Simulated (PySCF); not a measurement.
**Cl: atomic calculation**

- system: Cl, configuration 1s2 2s2 2p6 3s2 3p5, multiplicity 2.
- method: unrestricted LC-wPBE, x2c-QZVPPall plus 1 even-tempered diffuse shell per l, spin-free X2C-1e, Gaussian nucleus (PySCF)

**Key numbers**

```tsv
quantity	value
outcome	converged
total energy	−461.468476 hartree
⟨S²⟩	0.754
⟨L²⟩	2.02
SCF iterations	8
hardware	1 CPU thread, shared host
CPU time	1.8 s (integrals apart)
```

**Input file**
```python
from pyscf import gto, scf, dft, mp, cc
import basis_set_exchange as bse
mol = gto.M(atom="Cl 0 0 0", charge=0, spin=1, symmetry="D2h",
            basis=gto.basis.parse(bse.get_basis("x2c-QZVPPall", elements=["Cl"], fmt="nwchem", augment_diffuse=1)),
            nucmod="G")
mf = dft.UKS(mol, xc="LC_WPBE").sfx2c1e()
mf.irrep_nelec = {'Ag': (3, 3), 'B1u': (2, 2), 'B2u': (2, 2), 'B3u': (2, 1)}
mf.kernel()
```

The script is an equivalent of what the driver set up; the driver started from orbitals of its own, so the log can be shorter than this script's would be, and it computed the properties (radii, ⟨L²⟩, response) afterwards. It held the occupations shell by shell, which the script's counts by irreducible representation don't always enforce.

**The program's output (extracts)**
```
damping factor = 0
level_shift factor = 0
DIIS = <class 'pyscf.scf.diis.CDIIS'>
diis_start_cycle = 1
diis_space = 10
diis_damp = 0
SCF conv_tol = 1e-09
SCF conv_tol_grad = None
number electrons alpha = 9  beta = 8
XC functionals = LC_WPBE
    O. A. Vydrov and G. E. Scuseria.,  J. Chem. Phys. 125, 234109 (2006)
cycle= 1 E= -461.468150873825  delta_E= -0.0128  |g|= 0.025  |ddm|= 0.101
cycle= 2 E= -461.468441969993  delta_E= -0.000291  |g|= 0.00629  |ddm|= 0.0164
cycle= 3 E= -461.468472489602  delta_E= -3.05e-05  |g|= 0.00191  |ddm|= 0.00469
cycle= 4 E= -461.468475379206  delta_E= -2.89e-06  |g|= 0.000747  |ddm|= 0.00169
cycle= 5 E= -461.468475536407  delta_E= -1.57e-07  |g|= 9.72e-05  |ddm|= 0.00042
cycle= 6 E= -461.468475549261  delta_E= -1.29e-08  |g|= 2.66e-05  |ddm|= 0.000146
cycle= 7 E= -461.468475550519  delta_E= -1.26e-09  |g|= 2.84e-06  |ddm|= 5.9e-05
cycle= 8 E= -461.468475550529  delta_E= -1.06e-11  |g|= 3.38e-07  |ddm|= 5.83e-06
converged SCF energy = -461.468475550529  <S^2> = 0.75440892  2S+1 = 2.0044041
```

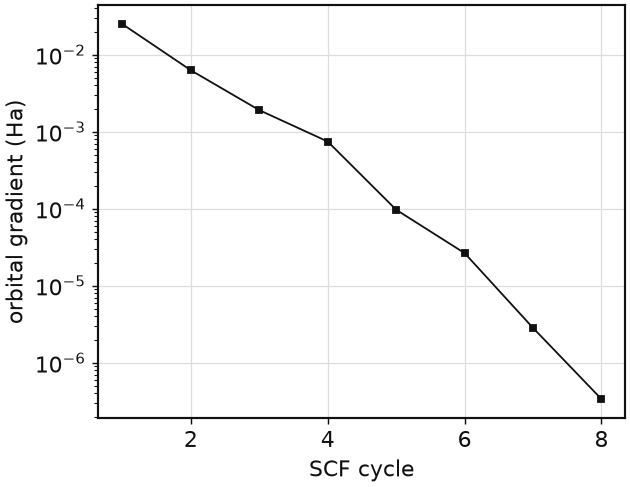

Convergence: orbital gradient against the SCF cycle. The residual falls at every step. It goes from 0.025 to 3.4×10⁻⁷ in 8 steps.

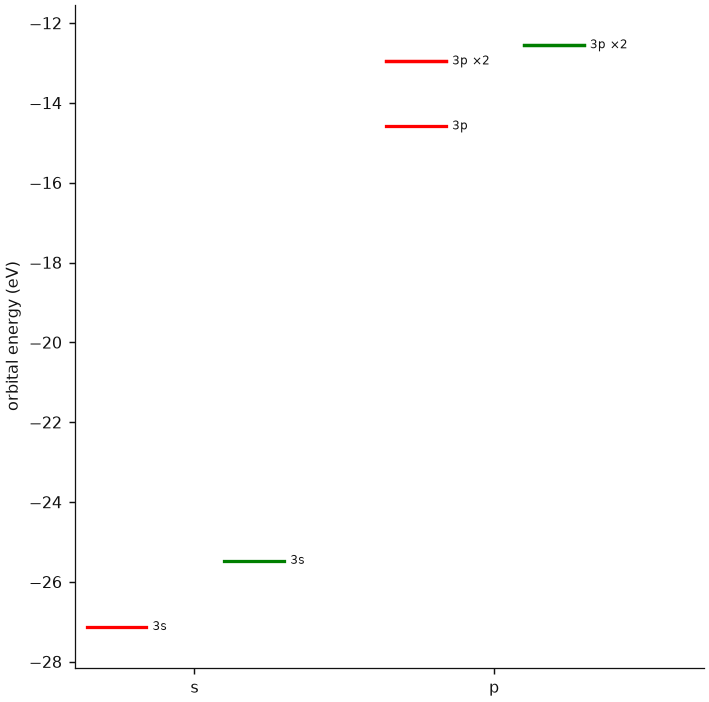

Orbital energies of the mean field, from the top down to −27.1 eV, by angular momentum, α spin at the left of each column and β at the right; ×n counts the orbitals under one label. The highest filled orbital is 3p β at −12.6 eV, the lowest empty one p β at −3.45 eV.
